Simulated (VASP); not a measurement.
Geometry relaxation of Hf₂S

- system: Hf₂S (P4/mmm, 3 atoms in the cell)
- method: Kohn-Sham DFT of a periodic cell, PBEsol, VASP PAW PBE potentials, recommended, no spin polarisation (VASP 6.6.1)

The structure was built on a prototype by a generator; it need not be a known phase.

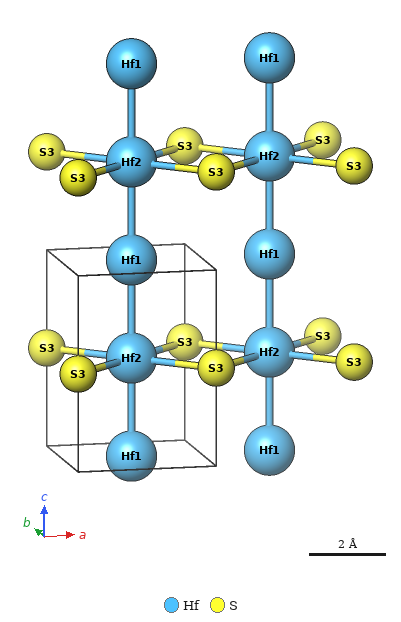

Fig. 1: The input geometry (ball-and-stick view of the cell of the calculation, repeated 2 × 1 × 2, seen slightly off an axis; atoms are numbered from 1 in the order of the input). Near neighbours in the crystal (not all of them lie inside the picture): Hf has 2 Hf at 2.63 Å; Hf has 2 Hf at 2.63 Å and 4 S at 2.63 Å; S has 4 Hf at 2.63 Å.

**INCAR**
```
SYSTEM = Hf2S
PREC = Accurate
ENCUT = 520
EDIFF = 1E-7
ISMEAR = 0
SIGMA = 0.05
LREAL = .FALSE.
LASPH = .TRUE.
NELM = 100
ALGO = Fast
ISIF = 2
LWAVE = .FALSE.
LCHARG = .FALSE.
GGA = PS
IBRION = 2
NSW = 60
EDIFFG = -0.01
```

**KPOINTS**
```
Automatic mesh
0
G
  7 7 5
  0 0 0
```

**POSCAR**
```
Hf2S
1.0
    3.7249087300      0.0000000000      0.0000000000
    0.0000000000      3.7249087300      0.0000000000
    0.0000000000      0.0000000000      5.2570530500
Hf S
2 1
Direct
    0.5000000000      0.5000000000      0.0000000000
    0.5000000000      0.5000000000      0.5000000000
    0.0000000000      0.0000000000      0.5000000000
```

Launched with:
```bash
cat potpaw_PBE.64/Hf_pv/POTCAR potpaw_PBE.64/S/POTCAR > POTCAR
mpirun -np 1 vasp_std > vasp.out
```

**OSZICAR**
```
N       E                     dE             d eps       ncg     rms          rms(c)
DAV:   1     0.100467290227E+03    0.10047E+03   -0.14489E+04  1028   0.141E+03
DAV:   2    -0.186366193380E+02   -0.11910E+03   -0.11730E+03  1284   0.300E+02
DAV:   3    -0.248690497519E+02   -0.62324E+01   -0.60975E+01  1402   0.475E+01
DAV:   4    -0.249868223154E+02   -0.11777E+00   -0.11648E+00  1303   0.693E+00
DAV:   5    -0.249895270665E+02   -0.27048E-02   -0.26992E-02  1482   0.875E-01    0.436E+01
RMM:   6    -0.241730808375E+02    0.81645E+00   -0.15643E+00  1091   0.546E+00    0.272E+01
RMM:   7    -0.240031914029E+02    0.16989E+00   -0.87168E-01  1085   0.589E+00    0.348E+00
RMM:   8    -0.240114740697E+02   -0.82827E-02   -0.21614E-01  1215   0.254E+00    0.193E+00
RMM:   9    -0.240068461130E+02    0.46280E-02   -0.37891E-02  1050   0.112E+00    0.577E-01
RMM:  10    -0.240060088101E+02    0.83730E-03   -0.16035E-02  1161   0.476E-01    0.175E-01
RMM:  11    -0.240058966709E+02    0.11214E-03   -0.34229E-03  1213   0.242E-01    0.173E-01
RMM:  12    -0.240059863706E+02   -0.89700E-04   -0.12017E-03  1314   0.108E-01    0.164E-01
RMM:  13    -0.240059578697E+02    0.28501E-04   -0.29289E-04  1161   0.631E-02    0.103E-01
RMM:  14    -0.240059702360E+02   -0.12366E-04   -0.19334E-04  1146   0.582E-02    0.477E-02
RMM:  15    -0.240059655344E+02    0.47016E-05   -0.61313E-05  1134   0.310E-02    0.190E-02
RMM:  16    -0.240059663329E+02   -0.79847E-06   -0.27614E-05  1121   0.190E-02    0.130E-02
RMM:  17    -0.240059672923E+02   -0.95934E-06   -0.95504E-06  1038   0.863E-03    0.839E-03
RMM:  18    -0.240059670417E+02    0.25059E-06   -0.41663E-06   929   0.557E-03    0.783E-03
RMM:  19    -0.240059671829E+02   -0.14127E-06   -0.17220E-06   786   0.287E-03    0.604E-03
RMM:  20    -0.240059672269E+02   -0.43981E-07   -0.72439E-07   661   0.162E-03
   1 F= -.24005967E+02 E0= -.24001390E+02  d E =-.240060E+02
```

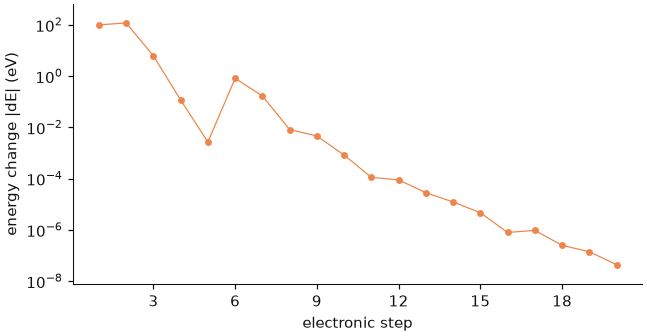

Fig. 2: Convergence of the self-consistent field: energy change |dE| against the electronic step. It takes 20 electronic steps. The density is held fixed in the first few steps, and dE rises again when its update begins.

**Parts of OUTCAR**
```
SYSTEM = Hf2S
   PREC = Accurate
   ENCUT = 520
   EDIFF = 1E-7
   ISMEAR = 0
   LREAL = .FALSE.
   LASPH = .TRUE.
   NELM = 100
   ISIF = 2
   GGA = PS
   IBRION = 2
   NSW = 60
   EDIFFG = -0.01

 ion  position               nearest neighbor table
   1  0.500  0.500  0.000-   2 2.63   2 2.63
   2  0.500  0.500  0.500-   1 2.63   1 2.63   3 2.63   3 2.63   3 2.63   3 2.63
   3  0.000  0.000  0.500-   2 2.63   2 2.63   2 2.63   2 2.63

  LATTYP: Found a simple tetragonal cell.
 ALAT       =     3.7249087300
 C/A-ratio  =     1.4113239897

  Lattice vectors:

 A1 = (   3.7249087300,   0.0000000000,   0.0000000000)
 A2 = (   0.0000000000,   3.7249087300,   0.0000000000)
 A3 = (   0.0000000000,   0.0000000000,   5.2570530500)

Analysis of symmetry for initial positions (statically):
=====================================================================
 Subroutine PRICEL returns:
 Original cell was already a primitive cell.

 Routine SETGRP: Setting up the symmetry group for a
 simple tetragonal supercell.

 Subroutine GETGRP returns: Found 16 space group operations
 (whereof 16 operations were pure point group operations)
 out of a pool of 16 trial point group operations.

The static configuration has the point symmetry D_4h.

Analysis of symmetry for dynamics (positions and initial velocities):
=====================================================================
 Subroutine PRICEL returns:
 Original cell was already a primitive cell.

 Routine SETGRP: Setting up the symmetry group for a
 simple tetragonal supercell.

 Subroutine GETGRP returns: Found 16 space group operations
 (whereof 16 operations were pure point group operations)
 out of a pool of 16 trial point group operations.

The dynamic configuration has the point symmetry D_4h.

 Subroutine INISYM returns: Found 16 space group operations
 (whereof 16 operations are pure point group operations),
 and found     1 'primitive' translations

----------------------------------------------------------------------------------------

                                     Primitive cell

  volume of cell :      72.9413

  direct lattice vectors                    reciprocal lattice vectors
     3.724908730  0.000000000  0.000000000     0.268462954  0.000000000  0.000000000
     0.000000000  3.724908730  0.000000000     0.000000000  0.268462954  0.000000000
     0.000000000  0.000000000  5.257053050     0.000000000  0.000000000  0.190220641

  length of vectors
     3.724908730  3.724908730  5.257053050     0.268462954  0.268462954  0.190220641

  position of ions in fractional coordinates (direct lattice)
     0.500000000  0.500000000  0.000000000
     0.500000000  0.500000000  0.500000000
     0.000000000  0.000000000  0.500000000

  ion indices of the primitive-cell ions
   primitive index   ion index
                 1           1
                 2           2
                 3           3

----------------------------------------------------------------------------------------

 KPOINTS: Automatic mesh

Automatic generation of k-mesh.
 Grid dimensions read from file:
 generate k-points for:    7    7    5

 Generating k-lattice:

  Cartesian coordinates                     Fractional coordinates (reciprocal lattice)
     0.038351851  0.000000000  0.000000000     0.142857143  0.000000000  0.000000000
     0.000000000  0.038351851  0.000000000     0.000000000  0.142857143  0.000000000
     0.000000000  0.000000000  0.038044128     0.000000000  0.000000000  0.200000000

  Length of vectors
     0.038351851  0.038351851  0.038044128

  Shift w.r.t. Gamma in fractional coordinates (k-lattice)
     0.000000000  0.000000000  0.000000000

 Subroutine IBZKPT returns following result:
 ===========================================

 Found     30 irreducible k-points:

 Following reciprocal coordinates:
            Coordinates               Weight
  0.000000  0.000000  0.000000      1.000000
  0.142857  0.000000  0.000000      4.000000
  0.285714  0.000000  0.000000      4.000000
  0.428571  0.000000  0.000000      4.000000
  0.142857  0.142857  0.000000      4.000000
  0.285714  0.142857  0.000000      8.000000
  0.428571  0.142857  0.000000      8.000000
  0.285714  0.285714  0.000000      4.000000
  0.428571  0.285714  0.000000      8.000000
  0.428571  0.428571  0.000000      4.000000
  0.000000  0.000000  0.200000      2.000000
  0.142857  0.000000  0.200000      8.000000
  0.285714  0.000000  0.200000      8.000000
  0.428571  0.000000  0.200000      8.000000
  0.142857  0.142857  0.200000      8.000000
  0.285714  0.142857  0.200000     16.000000
  0.428571  0.142857  0.200000     16.000000
  0.285714  0.285714  0.200000      8.000000
  0.428571  0.285714  0.200000     16.000000
  0.428571  0.428571  0.200000      8.000000
  0.000000  0.000000  0.400000      2.000000
  0.142857  0.000000  0.400000      8.000000
  0.285714  0.000000  0.400000      8.000000
  0.428571  0.000000  0.400000      8.000000
 [... further k-points ...]
   k-points           NKPTS =     30   k-points in BZ     NKDIM =     30   number of bands    NBANDS=     17
   number of dos      NEDOS =    301   number of ions     NIONS =      3
   total plane-waves  NPLWV =  31360
   dimension x,y,z NGX =    28 NGY =   28 NGZ =   40
   dimension x,y,z NGXF=    56 NGYF=   56 NGZF=   80
   ions per type =               2   1
   NGX,Y,Z   is equivalent  to a cutoff of  12.50, 12.50, 12.65 a.u.
   NGXF,Y,Z  is equivalent  to a cutoff of  24.99, 24.99, 25.30 a.u.
 SYSTEM =  Hf2S
   PREC   = accura    normal or accurate (medium, high low for compatibility)
   ISTART =      0    job   : 0-new  1-cont  2-samecut
   ICHARG =      2    charge: 1-file 2-atom 10-const
   ISPIN  =      1    spin polarized calculation?
   LNONCOLLINEAR =      F non collinear calculations
   LSORBIT =      F    spin-orbit coupling
   LASPH  =      T    aspherical Exc in radial PAW
   ENCUT  =  520.0 eV  38.22 Ry    6.18 a.u.   6.93  6.93  9.77*2*pi/ulx,y,z
   NELM   =    100;   NELMIN=  2; NELMDL= -5     # of ELM steps
   EDIFF  = 0.1E-06   stopping-criterion for ELM
   LREAL  =      F    real-space projection
   EDIFFG = -.1E-01   stopping-criterion for IOM
   NSW    =     60    number of steps for IOM
   IBRION =      2    ionic relax: 0-MD 1-quasi-New 2-CG
   NFREE  =      1    steps in history (QN), initial steepest desc. (CG)
   ISIF   =      2    stress and relaxation
   ISYM   =      2    0-nonsym 1-usesym 2-fastsym
   POTIM  = 0.5000    time-step for ionic-motion
   TEBEG  =    0.0;   TEEND  =   0.0 temperature during run
   PSTRESS=    0.0 pullay stress
   NELECT =      26.0000    total number of electrons
   NUPDOWN=      -1.0000    fix difference up-down
   EMIN   =  10.00;   EMAX   =-10.00  energy-range for DOS
   EFERMI =   0.00;   METHOD = LEGACY
   ISMEAR =     0;   SIGMA  =   0.05  broadening in eV -4-tet -1-fermi 0-gaus
   EFERMI_NEDOS =   21; number of points for ismear=-14 and -15
   IALGO  =     68    algorithm
   IMIX   =      4    mixing-type and parameters
     AMIX     =   0.40;   BMIX     =  1.00
     AMIX_MAG =   1.60;   BMIX_MAG =  1.00
  volume/ion in A,a.u.               =      24.31       164.08
  Fermi-wavevector in a.u.,A,eV,Ry     =   1.160757  2.193513 18.331910  1.347357
  Thomas-Fermi vector in A             =   2.297336
   LORBIT       =      0    0 simple, 1 ext, 2 COOP (PROOUT), +10 PAW based schemes
   GGA     = PS    functional components
   LHFCALC =     F    Hartree Fock is set to
   AEXX    =    0.0000 exact exchange contribution
   IVDW    =     0    specifies the selected vdW correction
   LEPSILON=     F    determine dielectric tensor
   LRPA    =     F    only Hartree local field effects (RPA)
 conjugate gradient relaxation of ions
 non-spin polarized calculation
 RMM-DIIS sequential band-by-band and
 Gauss-broadening in eV      SIGMA  =   0.05
  energy-cutoff  :      520.00
  volume of cell :       72.94
 maximum number of plane-waves:      1978
 NGX is ok and might be reduce to    28
   NGX = 13   NGY = 13   NGZ = 19

 number of electron      25.9999997 magnetization

 Free energy of the ion-electron system (eV)
  ---------------------------------------------------
  ext. energy  EPLUGINS =         0.00000000
  ---------------------------------------------------
  free energy    TOTEN  =       -24.00596723 eV

  energy without entropy =      -23.99681205  energy(sigma->0) =      -24.00138964

 E-fermi :   4.3323     XC(G=0): -10.2811     alpha+bet :-10.1224

 val. band max:        4.3307959493   @ k =   0.1429   0.0000   0.4000
 cond. band min:       4.3334109067   @ k =   0.1429   0.1429   0.4000
 fundamental gap:      0.0026149574
 Fermi energy:         4.3323352355

 k-point     1 :       0.0000    0.0000    0.0000
  band No.  band energies     occupation
      1     -27.6233      2.00000
      2     -26.9390      2.00000
      3     -26.9390      2.00000
      4     -26.5043      2.00000
      5     -26.5043      2.00000
      6     -25.5347      2.00000
      7     -10.0658      2.00000
      8       0.1035      2.00000
      9       0.2350      2.00000
     10       1.1735      2.00000
     11       1.1735      2.00000
     12       2.3133      2.00000
     13       2.7233      2.00000
     14       3.7302      2.00000
     15       3.7302      2.00000
     16       4.8851      0.00000
     17       5.2422      0.00000

 k-point     2 :       0.1429    0.0000    0.0000
  band No.  band energies     occupation
      1     -27.6213      2.00000
      2     -26.9547      2.00000
      3     -26.9377      2.00000
      4     -26.5240      2.00000
      5     -26.5020      2.00000
      6     -25.5340      2.00000
      7      -9.9117      2.00000
      8      -0.3134      2.00000
      9       0.0958      2.00000
     10       0.7103      2.00000
     11       0.7296      2.00000
     12       2.8314      2.00000
     13       3.0303      2.00000
     14       3.7925      2.00000
     15       3.8860      2.00000
     16       5.0979      0.00000
     17       6.0797      0.00000

 k-point     3 :       0.2857    0.0000    0.0000
  band No.  band energies     occupation
      1     -27.6168      2.00000
      2     -26.9899      2.00000
      3     -26.9348      2.00000
      4     -26.5677      2.00000
      5     -26.4970      2.00000
      6     -25.5322      2.00000
      7      -9.5304      2.00000
      8      -1.6473      2.00000
      9      -0.1949      2.00000
     10      -0.0212      2.00000
     11       1.0868      2.00000
     12       3.1779      2.00000
     13       3.9399      2.00000
     14       4.0148      2.00000
     15       4.3185      1.30362
     16       5.7414      0.00000
     17       6.6817      0.00000

 k-point     4 :       0.4286    0.0000    0.0000
  band No.  band energies     occupation
      1     -27.6132      2.00000
      2     -27.0182      2.00000
      3     -26.9324      2.00000
      4     -26.6022      2.00000
      5     -26.4929      2.00000
      6     -25.5308      2.00000
      7      -9.1757      2.00000
      8      -2.5757      2.00000
      9      -0.4616      2.00000
     10      -0.4096      2.00000
     11       1.4468      2.00000
     12       3.6594      2.00000
     13       4.0667      2.00000
     14       4.7505      0.00000
     15       4.8455      0.00000
     16       6.6999      0.00000
     17       7.1274      0.00000

 k-point     5 :       0.1429    0.1429    0.0000
  band No.  band energies     occupation
      1     -27.6193      2.00000
      2     -26.9538      2.00000
      3     -26.9527      2.00000
      4     -26.5232      2.00000
      5     -26.5196      2.00000
      6     -25.5332      2.00000
      7      -9.7857      2.00000
      8      -0.7179      2.00000
      9       0.0442      2.00000
     10       0.3300      2.00000
     11       0.8392      2.00000
     12       2.9629      2.00000
     13       3.3422      2.00000
     14       3.6835      2.00000
     15       4.4064      0.03613
     16       5.3628      0.00000
     17       5.9256      0.00000

 [... the levels of 18 k-points are left out ...]

 k-point    24 :       0.4286    0.0000    0.4000
  band No.  band energies     occupation
      1     -27.0006      2.00000
      2     -26.9759      2.00000
      3     -26.8991      2.00000
      4     -26.6479      2.00000
      5     -26.5293      2.00000
      6     -26.2593      2.00000
      7      -9.1680      2.00000
      8      -2.3455      2.00000
      9      -0.4282      2.00000
     10      -0.4071      2.00000
     11       2.3508      2.00000
     12       4.2535      1.97420
     13       4.5766      0.00000
     14       5.4078      0.00000
     15       6.1666      0.00000
     16       6.4224      0.00000
     17       6.6981      0.00000

 [... further k-points ...]

------------------------ aborting loop because EDIFF is reached ----------------------------------------

  FORCE on cell =-STRESS in cart. coord.  units (eV):
  Direction    XX          YY          ZZ          XY          YZ          ZX
  --------------------------------------------------------------------------------------
  -------------------------------------------------------------------------------------
  Total       -6.6236019     -6.6236019      5.1072642      0.0000000      0.0000000      0.0000000
  in kB     -145.4893391   -145.4893391    112.1825417      0.0000000      0.0000000      0.0000000
  external PRESSURE =     -59.5987122 kB  Pullay stress =       0.0000000 kB

 VOLUME and BASIS-vectors are now :
 -----------------------------------------------------------------------------
  energy-cutoff  :      520.00
  volume of cell :       72.94
      direct lattice vectors                 reciprocal lattice vectors
     3.724908730  0.000000000  0.000000000     0.268462954  0.000000000  0.000000000
     0.000000000  3.724908730  0.000000000     0.000000000  0.268462954  0.000000000
     0.000000000  0.000000000  5.257053050     0.000000000  0.000000000  0.190220641

 POSITION                                       TOTAL-FORCE (eV/Angst)
 -----------------------------------------------------------------------------------
      1.86245      1.86245      0.00000         0.000000      0.000000      0.000000
      1.86245      1.86245      2.62853         0.000000      0.000000      0.000000
      0.00000      0.00000      2.62853         0.000000      0.000000      0.000000
 -----------------------------------------------------------------------------------
    total drift:                                0.000000      0.000000      0.000000

  FREE ENERGIE OF THE ION-ELECTRON SYSTEM (eV)
  ---------------------------------------------------
  free  energy   TOTEN  =       -24.0059672269 eV

  energy  without entropy=      -23.9968120450  energy(sigma->0) =      -24.00138964

 reached required accuracy - stopping structural energy minimisation
```

**CONTCAR**
```
Hf2S
   1.00000000000000
     3.7249087300000001    0.0000000000000000    0.0000000000000000
     0.0000000000000000    3.7249087300000001    0.0000000000000000
     0.0000000000000000    0.0000000000000000    5.2570530499999997
  Hf              S
     2     1
Direct
     0.5000000000000000    0.5000000000000000    0.0000000000000000
     0.5000000000000000    0.5000000000000000    0.5000000000000000
     0.0000000000000000    0.0000000000000000    0.5000000000000000

  0.00000000E+00  0.00000000E+00  0.00000000E+00
  0.00000000E+00  0.00000000E+00  0.00000000E+00
  0.00000000E+00  0.00000000E+00  0.00000000E+00
```

**Summary**

| quantity | value |
| --- | --- |
| outcome | converged |
| space group (tolerance 0.01 Å) | P4/mmm (123) |
| electrons treated | 26 |
| free energy | −24.0060 eV |
| Fermi energy | 4.332 eV |
| gap on the k-point mesh | none (metallic) |
| pressure | −5.96 GPa |
| final volume | 72.94 Å³ |
| largest force (length of the vector) | under 0.001 eV/Å |
| hardware | 1 thread of Intel Xeon (Sapphire Rapids), 192 GiB of memory available, shared host |
| wall time | 31 s |
| peak memory | 0.18 GiB |

**Notes**

Spin–orbit coupling is left out, which matters for Hf.
